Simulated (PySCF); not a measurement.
# CeH₆O₃ (+3): ligand-field states

Aim: compute the ligand-field states of CeH₆O₃ (+3).

Computed with PySCF 2.14.0 and routines of our own; the level stands in each step. Atoms count from 0.

## 1. The starting structure

10 atoms, charge 3, states of the metal's open shell are computed; geometry from: model geometry, bond lengths from ionic radii.

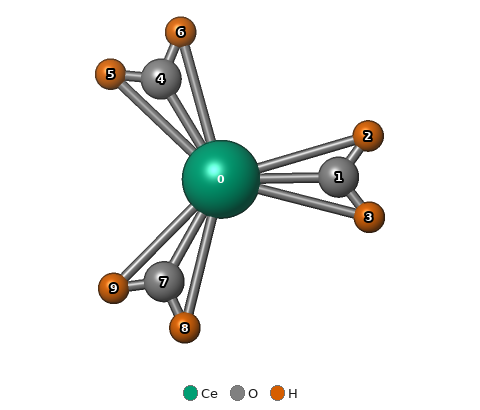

The starting geometry (cerium teal, oxygen grey, hydrogen orange); sticks join atoms by distance alone.

## 2. Ligand-field states: state-averaged CASSCF

Job settings and geometry (Å):

```
{"job": {"kind": "lf", "basis": {"metal": "x2c-TZVPall", "ligand": "x2c-SVPall"}, "nevpt": true}, "charge": 3, "metal": "Ce", "open_shell": "f1"}
Ce     0.000000     0.000000     0.000000
O      2.230000     0.000000     0.000000
H      2.805000     0.775000     0.000000
H      2.805000    -0.775000     0.000000
O     -1.115000     1.931237     0.000000
H     -2.073670     2.041701     0.000000
H     -0.731330     2.816701     0.000000
O     -1.115000    -1.931237     0.000000
H     -0.731330    -2.816701     0.000000
H     -2.073670    -2.041701     0.000000
```

Level: state-averaged CASSCF of the metal f shell, SC-NEVPT2 on the averaged canonical orbitals, state-interaction spin-orbit coupling.

On the command line:

```
OMP_NUM_THREADS=1 python lf_run.py task.json out
```

One launch serves the whole session: the jobs run in the order shown.

The log of the run:

```text
basis functions 176, electrons 85, active (1e, 7o)
stage 1: DIIS on the effective Fock matrix, level shift 0.30
cycle   1  E = -9077.2045652004  dE = -9.077e+03  max|g| = 3.864e+00
cycle   2  E = -9082.1397890783  dE = -4.935e+00  max|g| = 1.793e+00
cycle   3  E = -9083.1004556314  dE = -9.607e-01  max|g| = 1.369e+00
cycle   4  E = -9083.7811836757  dE = -6.807e-01  max|g| = 1.563e-01
cycle   5  E = -9083.8139533645  dE = -3.277e-02  max|g| = 1.110e-01
cycle   6  E = -9083.8231465993  dE = -9.193e-03  max|g| = 6.279e-02
cycle   7  E = -9083.8256488878  dE = -2.502e-03  max|g| = 3.741e-02
cycle   8  E = -9083.8264300104  dE = -7.811e-04  max|g| = 2.124e-02
cycle   9  E = -9083.8266486441  dE = -2.186e-04  max|g| = 1.167e-02
cycle  10  E = -9083.8267410585  dE = -9.241e-05  max|g| = 9.585e-03
cycle  11  E = -9083.8267787338  dE = -3.768e-05  max|g| = 3.088e-03
...
cycle  32  E = -9083.8267876264  dE = -7.822e-10  max|g| = 9.688e-05
cycle  33  E = -9083.8267876273  dE = -8.931e-10  max|g| = 8.382e-05
cycle  34  E = -9083.8267876278  dE = -4.857e-10  max|g| = 7.426e-05
cycle  35  E = -9083.8267876288  dE = -1.031e-09  max|g| = 5.428e-05
cycle  36  E = -9083.8267876292  dE = -4.293e-10  max|g| = 4.474e-05
cycle  37  E = -9083.8267876302  dE = -9.968e-10  max|g| = 3.192e-05
cycle  38  E = -9083.8267876305  dE = -2.910e-10  max|g| = 1.602e-05
cycle  39  E = -9083.8267876308  dE = -2.383e-10  max|g| = 1.342e-05
cycle  40  E = -9083.8267876309  dE = -1.401e-10  max|g| = 1.008e-05
stage 2: quasi-Newton rotations from the point of smallest gradient
cycle  42  E = -9083.8267876310  dE = -1.346e-10  max|g| = 2.389e-06
converged average energy = -9083.8267876310

 mult deg   label        CASSCF/cm-1   NEVPT2/cm-1
   2   1   2A2''               0.0           0.0
   2   2   2E'                79.8          32.0
   2   2   2E''               59.0          40.0
   2   1   2A2'              329.9         235.3
   2   1   2A1'             1161.1        1071.0

spin-orbit levels / cm-1
      0.00  x2  2E' 0.56 2A2'' 0.44
     22.41  x2  2E'' 0.71 2E' 0.29
    472.22  x2  2A2' 0.52 2A1' 0.27 2E'' 0.21
   2350.59  x2  2A2'' 0.56 2E' 0.44
   2369.66  x2  2E' 0.71 2E'' 0.29
   2423.23  x2  2E'' 0.75 2A2' 0.25
   3103.62  x2  2A1' 0.73 2A2' 0.23 2E'' 0.04
```

Run time: 32 s. Hardware: 1 thread of Arm Neoverse V1, shared host; peak memory 0.47 GiB.

Warnings kept with the result: spin Hamiltonian not valid, low-lying orbital states.

From this job:

| quantity | value |
| --- | --- |
| spin-orbit constant ζ | 672 cm⁻¹ |

Powder susceptibility:

| T (K) | χT (cm³ K/mol) | μ(eff) |
| --- | --- | --- |
| 2 | 0.472 | 1.94 |
| 5 | 0.538 | 2.08 |
| 10 | 0.626 | 2.24 |
| 20 | 0.692 | 2.35 |
| 30 | 0.707 | 2.38 |
| 50 | 0.713 | 2.39 |
| 75 | 0.717 | 2.40 |
| 100 | 0.722 | 2.40 |
| 150 | 0.735 | 2.42 |
| 200 | 0.746 | 2.44 |
| 250 | 0.756 | 2.46 |
| 300 | 0.764 | 2.47 |

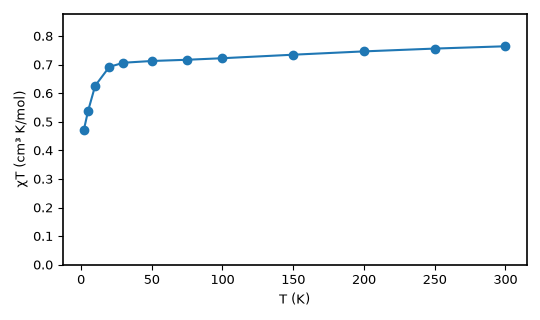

χT against temperature.

## 3. Ligand-field states: state-averaged CASSCF (shift 1.0)

Settings changed since step 2:

```diff
@@ -1,2 +1,2 @@
-{"job": {"kind": "lf", "basis": {"metal": "x2c-TZVPall", "ligand": "x2c-SVPall"}, "nevpt": true}, "charge": 3, "metal": "Ce", "open_shell": "f1"}
+{"job": {"kind": "lf", "basis": {"metal": "x2c-TZVPall", "ligand": "x2c-SVPall"}, "nevpt": true, "shift": 1.0}, "charge": 3, "metal": "Ce", "open_shell": "f1"}
 Ce     0.000000     0.000000     0.000000
```

Method: state-averaged CASSCF of the metal f shell, SC-NEVPT2 on the averaged canonical orbitals, state-interaction spin-orbit coupling.

The log of the run:

```text
basis functions 176, electrons 85, active (1e, 7o)
stage 1: DIIS on the effective Fock matrix, level shift 1.00
cycle   1  E = -9077.2045652004  dE = -9.077e+03  max|g| = 3.864e+00
cycle   2  E = -9083.0226180681  dE = -5.818e+00  max|g| = 1.034e+00
cycle   3  E = -9083.4982249240  dE = -4.756e-01  max|g| = 5.339e-01
cycle   4  E = -9083.6426177661  dE = -1.444e-01  max|g| = 4.622e-01
cycle   5  E = -9083.7232474349  dE = -8.063e-02  max|g| = 3.606e-01
cycle   6  E = -9083.7726352470  dE = -4.939e-02  max|g| = 2.809e-01
cycle   7  E = -9083.7970657902  dE = -2.443e-02  max|g| = 2.139e-01
cycle   8  E = -9083.8101418579  dE = -1.308e-02  max|g| = 1.671e-01
cycle   9  E = -9083.8175036905  dE = -7.362e-03  max|g| = 1.284e-01
cycle  10  E = -9083.8215197365  dE = -4.016e-03  max|g| = 9.786e-02
cycle  11  E = -9083.8237360290  dE = -2.216e-03  max|g| = 7.458e-02
cycle  12  E = -9083.8249880184  dE = -1.252e-03  max|g| = 5.627e-02
cycle  13  E = -9083.8256854179  dE = -6.974e-04  max|g| = 4.256e-02
cycle  14  E = -9083.8261232226  dE = -4.378e-04  max|g| = 3.195e-02
cycle  15  E = -9083.8263679573  dE = -2.447e-04  max|g| = 2.402e-02
stage 2: quasi-Newton rotations from the point of smallest gradient
cycle  17  E = -9083.8266880371  dE = -3.201e-04  max|g| = 4.710e-03
cycle  18  E = -9083.8267569512  dE = -6.891e-05  max|g| = 3.060e-03
cycle  19  E = -9083.8267748640  dE = -1.791e-05  max|g| = 1.780e-03
cycle  20  E = -9083.8267861323  dE = -1.127e-05  max|g| = 7.267e-04
cycle  21  E = -9083.8267874129  dE = -1.281e-06  max|g| = 4.276e-04
cycle  22  E = -9083.8267876185  dE = -2.056e-07  max|g| = 7.075e-05
cycle  23  E = -9083.8267876302  dE = -1.173e-08  max|g| = 3.313e-05
cycle  24  E = -9083.8267876310  dE = -8.567e-10  max|g| = 1.019e-05
cycle  25  E = -9083.8267876311  dE = -8.913e-11  max|g| = 1.070e-06
converged average energy = -9083.8267876311

 mult deg   label        CASSCF/cm-1   NEVPT2/cm-1
   2   1   2A2''               0.0           0.0
   2   2   2E'                79.8          32.0
   2   2   2E''               59.0          40.0
   2   1   2A2'              329.9         235.3
   2   1   2A1'             1161.1        1070.9

spin-orbit levels / cm-1
      0.00  x2  2E' 0.56 2A2'' 0.44
     22.44  x2  2E'' 0.71 2E' 0.29
    472.23  x2  2A2' 0.52 2A1' 0.27 2E'' 0.21
   2350.59  x2  2A2'' 0.56 2E' 0.44
   2369.66  x2  2E' 0.71 2E'' 0.29
   2423.27  x2  2E'' 0.75 2A2' 0.25
   3103.60  x2  2A1' 0.73 2A2' 0.23 2E'' 0.04
```

It took 19 s on 1 thread of Arm Neoverse V1, shared host; peak memory 0.48 GiB.

Warnings kept with the result: spin Hamiltonian not valid, low-lying orbital states.

In short:

| quantity | value |
| --- | --- |
| spin-orbit constant ζ | 672 cm⁻¹ |

Powder susceptibility:

| T (K) | χT (cm³ K/mol) | μ(eff) |
| --- | --- | --- |
| 2 | 0.471 | 1.94 |
| 20 | 0.692 | 2.35 |
| 100 | 0.723 | 2.40 |
| 300 | 0.764 | 2.47 |

## 4. Ligand-field states: state-averaged CASSCF (avg hs)

Settings changed since step 3:

```diff
@@ -1,2 +1,2 @@
-{"job": {"kind": "lf", "basis": {"metal": "x2c-TZVPall", "ligand": "x2c-SVPall"}, "nevpt": true, "shift": 1.0}, "charge": 3, "metal": "Ce", "open_shell": "f1"}
+{"job": {"kind": "lf", "basis": {"metal": "x2c-TZVPall", "ligand": "x2c-SVPall"}, "nevpt": true, "avg": "hs"}, "charge": 3, "metal": "Ce", "open_shell": "f1"}
 Ce     0.000000     0.000000     0.000000
```

With the program's defaults for keys left out, this is: state-averaged CASSCF of the metal f shell, SC-NEVPT2 on the averaged canonical orbitals, state-interaction spin-orbit coupling.

The log of the run:

```text
basis functions 176, electrons 85, active (1e, 7o)
stage 1: DIIS on the effective Fock matrix, level shift 0.30
cycle   1  E = -9077.2045652004  dE = -9.077e+03  max|g| = 3.864e+00
cycle   2  E = -9082.1397890783  dE = -4.935e+00  max|g| = 1.793e+00
cycle   3  E = -9083.1004556314  dE = -9.607e-01  max|g| = 1.369e+00
cycle   4  E = -9083.7811836757  dE = -6.807e-01  max|g| = 1.563e-01
cycle   5  E = -9083.8139533645  dE = -3.277e-02  max|g| = 1.110e-01
cycle   6  E = -9083.8231465993  dE = -9.193e-03  max|g| = 6.279e-02
cycle   7  E = -9083.8256488878  dE = -2.502e-03  max|g| = 3.741e-02
cycle   8  E = -9083.8264300104  dE = -7.811e-04  max|g| = 2.124e-02
cycle   9  E = -9083.8266486441  dE = -2.186e-04  max|g| = 1.167e-02
cycle  10  E = -9083.8267410585  dE = -9.241e-05  max|g| = 9.585e-03
cycle  11  E = -9083.8267787338  dE = -3.768e-05  max|g| = 3.088e-03
...
cycle  32  E = -9083.8267876264  dE = -7.822e-10  max|g| = 9.688e-05
cycle  33  E = -9083.8267876273  dE = -8.931e-10  max|g| = 8.382e-05
cycle  34  E = -9083.8267876278  dE = -4.857e-10  max|g| = 7.426e-05
cycle  35  E = -9083.8267876288  dE = -1.031e-09  max|g| = 5.428e-05
cycle  36  E = -9083.8267876292  dE = -4.293e-10  max|g| = 4.474e-05
cycle  37  E = -9083.8267876302  dE = -9.968e-10  max|g| = 3.192e-05
cycle  38  E = -9083.8267876305  dE = -2.910e-10  max|g| = 1.602e-05
cycle  39  E = -9083.8267876308  dE = -2.383e-10  max|g| = 1.342e-05
cycle  40  E = -9083.8267876309  dE = -1.401e-10  max|g| = 1.008e-05
stage 2: quasi-Newton rotations from the point of smallest gradient
cycle  42  E = -9083.8267876310  dE = -1.346e-10  max|g| = 2.389e-06
converged average energy = -9083.8267876310

 mult deg   label        CASSCF/cm-1   NEVPT2/cm-1
   2   1   2A2''               0.0           0.0
   2   2   2E'                79.8          32.0
   2   2   2E''               59.0          40.0
   2   1   2A2'              329.9         235.3
   2   1   2A1'             1161.1        1071.0

spin-orbit levels / cm-1
      0.00  x2  2E' 0.56 2A2'' 0.44
     22.41  x2  2E'' 0.71 2E' 0.29
    472.22  x2  2A2' 0.52 2A1' 0.27 2E'' 0.21
   2350.59  x2  2A2'' 0.56 2E' 0.44
   2369.66  x2  2E' 0.71 2E'' 0.29
   2423.23  x2  2E'' 0.75 2A2' 0.25
   3103.62  x2  2A1' 0.73 2A2' 0.23 2E'' 0.04
```

Run time: 25 s. Hardware: 1 thread of Arm Neoverse V1, shared host; peak memory 0.48 GiB.

Warnings kept with the result: spin Hamiltonian not valid, low-lying orbital states.

From this job:

| quantity | value |
| --- | --- |
| spin-orbit constant ζ | 672 cm⁻¹ |

Powder susceptibility:

| T (K) | χT (cm³ K/mol) | μ(eff) |
| --- | --- | --- |
| 2 | 0.472 | 1.94 |
| 20 | 0.692 | 2.35 |
| 100 | 0.722 | 2.40 |
| 300 | 0.764 | 2.47 |

## 5. The runs side by side

From the NEVPT2 states (cm⁻¹; the spread is that of the fitted one-electron ligand-field levels):

| step | setting | ground state | next state | orbital spread | ζ | μ(eff), 300 K |
| --- | --- | --- | --- | --- | --- | --- |
| 2 | as given | 2A2'' | 2E' at 32 | 1071 | 672 | 2.47 |
| 3 | shift 1.0 | 2A2'' | 2E' at 32 | 1071 | 672 | 2.47 |
| 4 | avg hs | 2A2'' | 2E' at 32 | 1071 | 672 | 2.47 |

## 6. What came out

| quantity | value |
| --- | --- |
| spin-orbit constant ζ (step 2, state-averaged CASSCF) | 672 cm⁻¹ |
| ground multiplicity, μ(eff) at 300 K (step 2, 3 donors at 2.23 Å) | 2, 2.47 μB |
| ground multiplicity, μ(eff) at 300 K (step 3, 3 donors at 2.23 Å) | 2, 2.47 μB |
| ground multiplicity, μ(eff) at 300 K (step 4, 3 donors at 2.23 Å) | 2, 2.47 μB |

In words: In step 2, χT goes from 0.47 at 2 K to 0.76 cm³ K/mol at 300 K, as higher levels fill or mix in.
